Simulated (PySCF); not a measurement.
```xyz
13

O     3.0577    1.6461   -0.2155
C     2.5856    0.5466   -0.0690
O     3.2680   -0.4752    0.4808
C     1.2604    0.1664   -0.4436
C     0.1400   -0.1045   -0.7973
C    -1.2021   -0.4256   -1.1658
Si   -2.4107   -0.0255    0.2747
H     4.1597   -0.1779    0.7185
H    -1.4802    0.1519   -2.0491
H    -1.2661   -1.4850   -1.4203
H    -3.7495   -0.3776   -0.2045
H    -2.0441   -0.8394    1.4320
H    -2.3231    1.4002    0.5800
```

Geometry: GFN2-xTB.

These are results of PBE0/def2-SVPD, SCF density, gas phase (PySCF 2.14.0), not measurements.

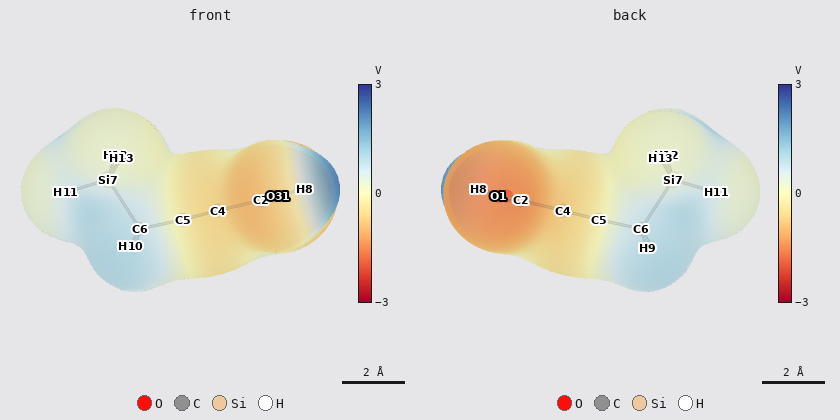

C$_{4}$H$_{6}$O$_{2}$Si. The molecular electrostatic potential painted on the density surface at 0.001 e/bohr³, seen from the front and from behind; the colour scale runs from red (negative) to blue (positive).

Q: Describe the electrostatic potential map.

A: The most negative region (about −1.6 V, or −37 kcal/mol for a unit charge) lies over O1, the most positive (about +2.1 V, or +48 kcal/mol for a unit charge) over H8. O1 is a likely acceptor of a hydrogen bond.

Q: What dipole moment does the calculation give?

A: Its dipole moment is 2.87 D.

Time and hardware: the TDDFT PBE0/def2-SVPD run behind this (13 atoms in its input) took 32 s of wall time on one thread of Intel Xeon Platinum 8488C, with a peak memory of 0.82 GiB. The host was shared, so the time is rough.
